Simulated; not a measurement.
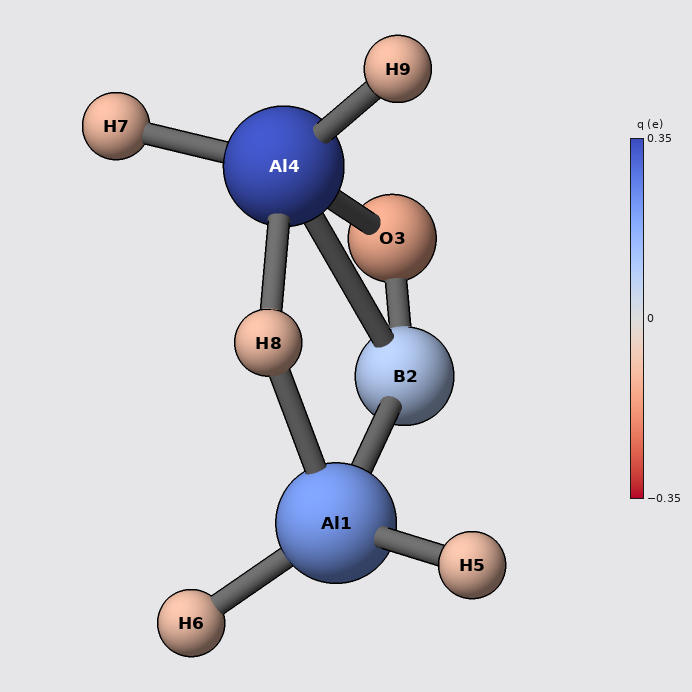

Atoms are coloured by their Mulliken charges. The geometry was computed by an optimisation with PBE0-D4/def2-TZVP. No frequency run is at hand to confirm it as a minimum. Properties computed with RKS PBE0-D4/def2-TZVP.

Q: Which atom carries the highest charge (most positive or least negative)?

A: Al4 (0.33 e).

Q: And the lowest?

A: O3 (−0.14 e).

List the Mulliken charges.

| atom | value (e) |
| --- | --- |
| Al1 | 0.20 |
| B2 | 0.09 |
| O3 | −0.14 |
| Al4 | 0.33 |
| H5 | −0.09 |
| H6 | −0.09 |
| H7 | −0.10 |
| H8 | −0.10 |
| H9 | −0.10 |

Mulliken values depend strongly on the basis set and can even reverse the polarity of a bond.

Cost: the PBE0-D4/def2-TZVP run behind this (9 atoms in its input) needed 30 s of wall time on 2 threads of Arm Neoverse V2. The host was shared, so the time is rough. The program was a development build.
